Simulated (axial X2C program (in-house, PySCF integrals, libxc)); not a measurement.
Relativistic diatomic calculation for BhBe

- system: BhBe, single determinant with Ω = 7/2. The distance is the PBE0 minimum at charge 0.
- method: expectation values, HF and Kohn-Sham, two-component X2C with atomic mean-field Coulomb and Gaunt terms, Bh dyall-cv3z, Be dyall-cv3z (cores contracted) (axial X2C program (in-house, PySCF integrals, libxc))

## The input
```
{"zs": [107, 4], "q": 0, "bas": ["dyall-cv3z", "dyall-cv3z"], "r0": 2.43, "levels": ["PBE0", "HF", "LDA", "PBE", "TPSSh"], "nst": 3}
```

The line is the task of a batch: nuclear charges, charge, bases, the levels to run, a first guess of the distance and further settings. This report covers the levels named above. The log is that of the reference distance, started from orbitals converged before.

Hardware: 1 thread of Arm Neoverse V2, 24 GiB of memory available, shared host.

The run was one of a batch that the task file lists, launched with:
```bash
python <driver script> task.json out
```

## Output
```
two-component X2C + atomic mean field  PBE0
basis functions 275  fitting functions 1190  grid points 5078
iter        total energy     max residual
   1     -41725.967169438     1.60e-05
   2     -41725.967169443     1.57e-05
   3     -41725.967169450     5.33e-06
converged
one-electron -56399.11510577  Coulomb 15280.37175251  exact exchange -161.32453034  xc functional -497.18435659  nuclear repulsion 104.03667720  atomic mean-field constant -52.75160646
```

## Expectation values by level of theory

```tsv
quantity	PBE0	HF	LDA	PBE	TPSSh
effective field for an electron dipole moment (GV/cm)	−398	−569	−279	−308	−368
field gradient at the first nucleus (a.u.)	−4.87	−19.0	−5.13	−5.55	−5.56
field gradient at the second nucleus (a.u.)	−0.0632	−0.0929	−0.0648	−0.0618	−0.0575
A∥/gI, first nucleus (MHz)	4250	6880	3210	3670	4250
A∥/gI, second nucleus (MHz)	46.2	30.8	52.1	49.8	46.4
```

Each column comes from one determinant with 3 or more unpaired spinors, which can mix states, in a basis with contracted cores. The levels disagree widely: the effective field runs from −569 to −279 GV/cm, A∥/gI at the first nucleus runs from 3210 to 6880 MHz and the field gradient at the first nucleus runs from −19.0 to −4.87 a.u. They may not all have settled in the same state, and these values aren't reliable properties of the molecule.

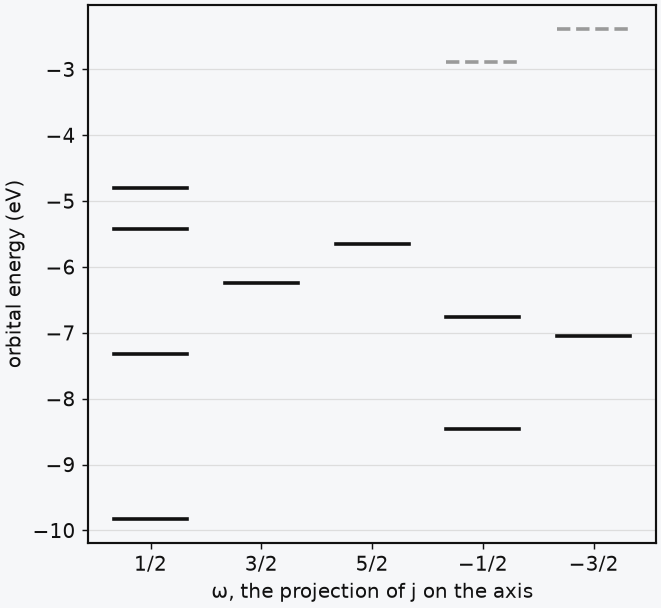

Orbital energies (PBE0) near the frontier at 2.18 Å, filled (solid) and empty (dashed). The highest filled spinor (1/2; 66 % Bh d, 23 % Be p) lies at −4.79 eV, the lowest empty one (−1/2; 44 % Bh p, 19 % Bh s) at −2.89 eV.

## Key numbers

- outcome: converged; the levels of theory disagree widely
- wall time: 8.3 s
- peak memory: 0.53 GiB
